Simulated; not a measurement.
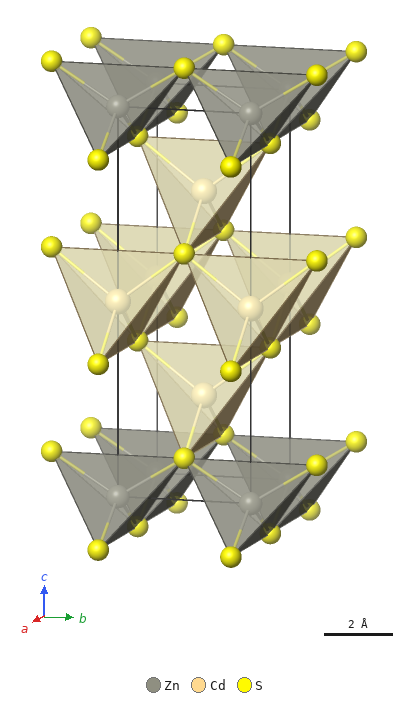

Fig. 1: The structure as given in the input (polyhedral view of the cell of the calculation, seen slightly off an axis; polyhedra are completed across the faces of the cell). An atom can appear more than once, as a periodic image.

ZnCd3S4: single-point calculation

The run: single-point calculation of ZnCd3S4 (P-4m2, 8 atoms in the cell). Method and program: DFT PBE, scalar-relativistic, plane waves, PAW, no spin polarisation.

The structure was made by a generator, so it may or may not be a known phase.

Input
```yaml
crystal:
  lattice:
    - [4.0870352, 0.0, 0.0]
    - [0.0, 4.0870352, 0.0]
    - [0.0, 0.0, 11.7077997]
  atoms:
    - { symbol: Zn, position: [0.0, 0.0, 0.0] }
    - { symbol: Cd, position: [0.5, 0.5, 0.238255] }
    - { symbol: Cd, position: [0.0, 0.0, 0.5] }
    - { symbol: Cd, position: [0.5, 0.5, 0.761745] }
    - { symbol: S, position: [0.5, 0.0, 0.369119] }
    - { symbol: S, position: [0.0, 0.5, 0.630881] }
    - { symbol: S, position: [0.5, 0.0, 0.893055] }
    - { symbol: S, position: [0.0, 0.5, 0.106945] }
basis:
  ecutwfc: 420
kpoints:
  mp_grid: { grid: [8, 8, 4] }
hamiltonian:
  xc: pbe
scf:
  occupations: { method: gaussian, width: 0.02 }
output:
  forces: false
  stress: false
  eigenvalues: true
  eigenstates:
    kpoints:
      - [0.0, 0.0, 0.0]
      - [0.013009437, 0.0, 0.0]
      - [-0.013009437, 0.0, 0.0]
      - [0.0, 0.013009437, 0.0]
      - [0.0, -0.013009437, 0.0]
      - [0.0, 0.0, 0.037267084]
      - [0.0, 0.0, -0.037267084]
      - [0.009199061, 0.009199061, 0.0]
      - [-0.009199061, -0.009199061, 0.0]
      - [0.009199061, 0.0, 0.026351808]
      - [-0.009199061, 0.0, -0.026351808]
      - [0.0, 0.009199061, 0.026351808]
      - [0.0, -0.009199061, -0.026351808]
      - [0.007511002, 0.007511002, 0.021516161]
      - [-0.007511002, -0.007511002, -0.021516161]
      - [0.0, 0.0, 0.0]
      - [0.013009437, 0.0, 0.0]
      - [-0.013009437, 0.0, 0.0]
      - [0.0, 0.013009437, 0.0]
      - [0.0, -0.013009437, 0.0]
      - [0.0, 0.0, 0.037267084]
      - [0.0, 0.0, -0.037267084]
      - [0.009199061, 0.009199061, 0.0]
      - [-0.009199061, -0.009199061, 0.0]
      - [0.009199061, 0.0, 0.026351808]
      - [-0.009199061, 0.0, -0.026351808]
      - [0.0, 0.009199061, 0.026351808]
      - [0.0, -0.009199061, -0.026351808]
      - [0.007511002, 0.007511002, 0.021516161]
      - [-0.007511002, -0.007511002, -0.021516161]
    e_range: [-2.673618, 2.673618]
checkpoint:
  read: start.run
  write: ck
  compress: false
  write_wavefunctions: false
  write_every: 100000
```

Run on 4 threads of Arm Neoverse V2, 24 GiB of memory available, shared host.

Launch command:
```bash
dft run input.yaml --threads 4 --pin off --max-ram 8192MiB --backend cpu --events-out ev --progress --plain --runs-dir out
```

The program's output
```
Warning: checkpoint.read: basis.xc_grid differs: saved 2, current 1 (points along each axis for each point of the dense box; where the key is left out runs that use forces, runs that use the stress, dielectric runs by a finite field, finite-displacement phonons, runs of phonons.displacement_patterns under a GGA or a meta-GGA, phonons by method: dfpt, dielectric runs by the response, runs on support functions, runs on PAW files under a meta-GGA or a hybrid on one, runs at kind: all_electron or under a hybrid on a GGA, runs under a text's formulas of a gradient, and runs on PAW files that evaluate rPW86 or Becke's exchange or LYP's correlation can take a finer level, which can go by the root key accuracy; a number is taken as typed: the saved number, typed, holds this deck to the state's level, where the deck is accepted there); the SCF iterates at this deck's level from the saved density; a trajectory continued from that state goes on on another energy surface; basis.xc_grid: 2, typed and accepted, keeps it on the saved one
Engine: dft, aarch64-unknown-linux-gnu
Pseudopotentials: kind: paw
Pseudopotential: Zn, paw, valence charge 12, recommended cutoff 420 eV (normal), Zn.paw
Pseudopotential: Cd, paw, valence charge 20, recommended cutoff 420 eV (normal), Cd.paw
Pseudopotential: S, paw, valence charge 6, recommended cutoff 420 eV (normal), S.paw
Functional definition: PBE
  parameter kappa = 0.804
  parameter beta = 0.06672455060314922
  exchange = pbe_x(kappa = kappa, mu = beta*pi^2/3)
  correlation = pbe_c(beta = beta)
Crystal: 8 atoms, lattice volume = 195.565 Å³
Basis set: ecut = 420 eV, 3831 PW (Γ)
Bands: 58, of which v1, the nominal top of the filled ones, is band 48 counted from 1 (47 counted from 0)
Symmetry: 8 space group operations
Space group: P-4m2 (ITA 115), of the structure as read, at distance tolerance 5.8e-5 Å
k-points: 45 of 256 (time reversal used)
Non-local potential: Zn, projectors of the file, l = 0: 2, l = 1: 2, l = 2: 3, l = 3: 1
Non-local potential: Cd, projectors of the file, l = 0: 3, l = 1: 2, l = 2: 2, l = 3: 1
Non-local potential: S, projectors of the file, l = 0: 2, l = 1: 2, l = 2: 2
PAW form: soft (Blöchl's): semilocal exchange-correlation on the pseudo side does not see the compensation charge
PAW one-centre angular grid: Zn, 590 points (default); XC on 64 Gauss nodes
PAW one-centre angular grid: Cd, 590 points (default); XC on 64 Gauss nodes
PAW one-centre angular grid: S, 110 points (default); XC on 64 Gauss nodes
Initial density: read from a saved state, or passed on in memory by an earlier SCF of this step, an earlier step, the calling program or the single point that the run made first
Initial wavefunctions: pseudopotential atomic-orbital guess
Functional: x = pbe(κ = 0.804, μ = 0.2195149727645171), c = pbe(β = 0.06672455060314922)
iter 1 solved again at ethr=1.18e-7 eV; its pass at ethr=3.10e-3 eV (dr2=1.13e-4 eV) is discarded
SCF iter   1: F=—  HF=-31696.115283 eV  |F-HF|=—  |Δ(HF+E_count)|=         —  Δρ=3.75e-6  dr2=2.84e-8  ethr=1.18e-7  ⟨swp⟩=3.4  Hψ=17243  notcnv=0
eigensolver tolerance schedule: the retry pair's looser diagonalisation over-reported the residual by 3987.35 of it (diagonalisation noise at 0.18 of the residual, at the tolerance the schedule requests for it); recorded, not acted on — ethr = c·dr2/N_el stays at c = 1.0e-1
preconditioner: auto → Resta (q_TF=auto, 2.423 Å⁻¹)  ε∞=5.2  [insulator: Δε(μ)=1.174 eV  Ē_g=11.060 eV  σ=0.020 eV  W_gap=1.00  n_scr=48 (ndim 8)  ℏωp=22.5 eV  f_vac=0.114  D(μ)=0.00/eV (n_scr^D=0)  ε∞_Penn≈5.2]
SCF iter   2: F=—  HF=-31696.115264 eV  |F-HF|=—  |Δ(HF+E_count)|=   1.90e-5  Δρ=1.81e-6  dr2=8.24e-9  ethr=2.96e-11  ⟨swp⟩=5.3  Hψ=8267  notcnv=0
SCF iter   3: F=-31696.115264 eV  HF=-31696.115264 eV  |F-HF|=1.29e-9  |Δ(HF+E_count)|=   1.47e-8  Δρ=1.55e-6  dr2=3.78e-9  ethr=8.59e-12  ⟨swp⟩=1.0  Hψ=6470  notcnv=0
SCF 1 converged in 3 iterations: F = -31696.115264 eV  dr2 = 3.78e-9
  greatest PAW one-centre occupation: 1.000 electrons in one spin orbital (limit 2), on the Cd atom at site 3 (counted from 0), in its partial waves of l = 0
NSCF: frozen V_eff on 30 k-points
SCF converged after 3 iterations
Free energy (F): -31696.115264 eV
Harris-Foulkes:  -31696.115264 eV  (|F-HF|=1.29e-9)
Internal energy: -31696.115264 eV  (E = F + TS)
E sigma→0 (E₀):  -31696.115264 eV
Fermi energy:    6.774639 eV
--- Per-component energies (eV) ---
  E_band       = -1556.669869
  E_kinetic    = 2070.158461
  E_local      = -14371.950326  (includes V_loc(G=0)·N_el)
  E_nonlocal   = 829.988993
  E_hartree    = 6509.838312
  E_xc         = -1054.106241
  E_vxc        = -1064.214154  (∫ρ·V_xc dr)
  E_paw        = -16480.991728  (= ΣΔE_a)
  E_vpaw       = -2040.329180  (= ΣTr[D̂ρ^β])
  E_aug_tail   = -0.000293  (compensation charges beyond the density's cutoff)
  E_ewald      = -9199.052442
  E_smearing   = -0.000000  (= −TS)
  E_closure    = 0.000000  (closes the sum)
  Σ components = -31696.115264   (vs F -31696.115264, Δ=0.00e0)
--- Band table (eV; the first three rows and the last of 45) ---
  k-point 0: bands = ["-95.0831", "-95.0831", "-95.0828", "-56.1625", "-56.1625", "-56.1599", "-56.1599", "-56.1574", "-56.1574", "-56.1448", "-56.1447", "-56.1444", "-6.2008", "-5.8349", "-5.7271", "-5.4557", "-1.4113", "-1.3973", "-1.3973", "-1.2977", "-1.2977", "-1.2934", "-1.1848", "-1.1821", "-1.1821", "-1.1055", "-1.0381", "-0.9964", "-0.9746", "-0.9518", "-0.8614", "0.1755", "0.1755", "0.3271", "0.3531", "0.4948", "2.1928", "3.7738", "3.8173", "4.2634", "4.2634", "5.1026", "5.1026", "5.3181", "5.3181", "6.0789", "6.1877", "6.1877", "7.3613", "9.6961", "9.7122", "9.9732", "10.3214", "11.0024", "11.1077", "12.6951", "12.6963", "12.6963"]
  k-point 1: bands = ["-95.0831", "-95.0831", "-95.0828", "-56.1625", "-56.1625", "-56.1599", "-56.1599", "-56.1574", "-56.1574", "-56.1448", "-56.1447", "-56.1444", "-6.1914", "-5.8906", "-5.6616", "-5.4749", "-1.4248", "-1.3979", "-1.3979", "-1.2968", "-1.2968", "-1.2718", "-1.1824", "-1.1824", "-1.1731", "-1.1102", "-1.0377", "-0.9963", "-0.9749", "-0.9516", "-0.8791", "0.1754", "0.1754", "0.3224", "0.3435", "0.4948", "2.3322", "3.2105", "4.3007", "4.3007", "4.4261", "4.9002", "4.9002", "5.5613", "5.5613", "5.7160", "6.1068", "6.1068", "7.7546", "9.1840", "9.8837", "10.0484", "10.2935", "10.8072", "11.5223", "12.5026", "12.8128", "12.8128"]
  k-point 2: bands = ["-95.0831", "-95.0831", "-95.0828", "-56.1625", "-56.1625", "-56.1599", "-56.1599", "-56.1574", "-56.1574", "-56.1448", "-56.1447", "-56.1444", "-6.1804", "-5.9289", "-5.6033", "-5.5056", "-1.4351", "-1.3984", "-1.3984", "-1.2958", "-1.2958", "-1.2556", "-1.1828", "-1.1828", "-1.1506", "-1.1213", "-1.0373", "-0.9961", "-0.9752", "-0.9515", "-0.8989", "0.1752", "0.1752", "0.3139", "0.3384", "0.4948", "2.6667", "2.7366", "4.3503", "4.3503", "4.7670", "4.7670", "5.0715", "5.0900", "5.8117", "5.8117", "5.9371", "5.9371", "8.4090", "8.5282", "9.9819", "10.0609", "10.2029", "10.7879", "12.0144", "12.0811", "13.0732", "13.0732"]
  k-point 44: bands = ["-95.0831", "-95.0831", "-95.0828", "-56.1628", "-56.1628", "-56.1603", "-56.1603", "-56.1577", "-56.1577", "-56.1446", "-56.1446", "-56.1444", "-5.4832", "-5.4832", "-5.4757", "-5.4757", "-1.2371", "-1.2257", "-1.2200", "-1.2159", "-1.2159", "-1.1050", "-1.0838", "-1.0730", "-1.0287", "-0.9687", "-0.9582", "-0.8960", "-0.8960", "-0.4919", "-0.4919", "0.2725", "0.2937", "0.4459", "0.5632", "0.5632", "1.5950", "2.4518", "2.4932", "2.5455", "4.0496", "4.0969", "4.0969", "4.1620", "4.1676", "4.2202", "4.2202", "4.2922", "10.3988", "10.3988", "10.5117", "10.5117", "10.6892", "10.7451", "10.8574", "11.3038", "14.7415", "14.7626"]
```

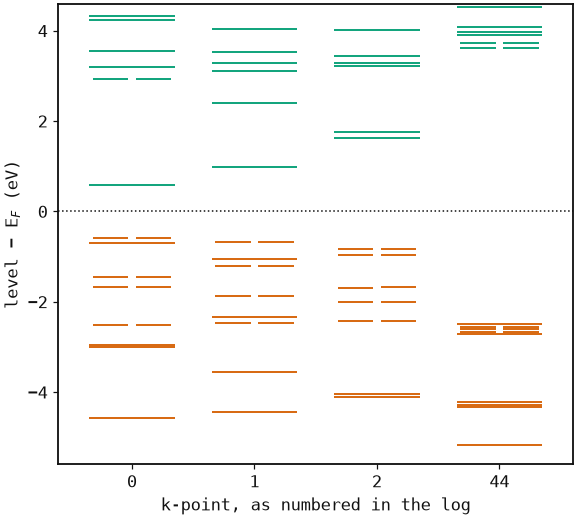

Fig. 2: Kohn–Sham levels near the Fermi level (dotted) at the few k-points that the log prints; levels within 0.02 eV of each other stand side by side. Among these points the highest filled and lowest empty levels are 1.17 eV apart, which is the gap on the mesh.

Summary

- outcome: converged
- space group (tolerance 0.01 Å): P-4m2 (115)
- electrons treated: 96
- free energy: −31696.1153 eV
- Fermi energy: 6.775 eV
- gap on the k-point mesh: 1.17 eV
- wall time: 18 s (CPU time 72 s)
- peak memory: 0.71 GiB
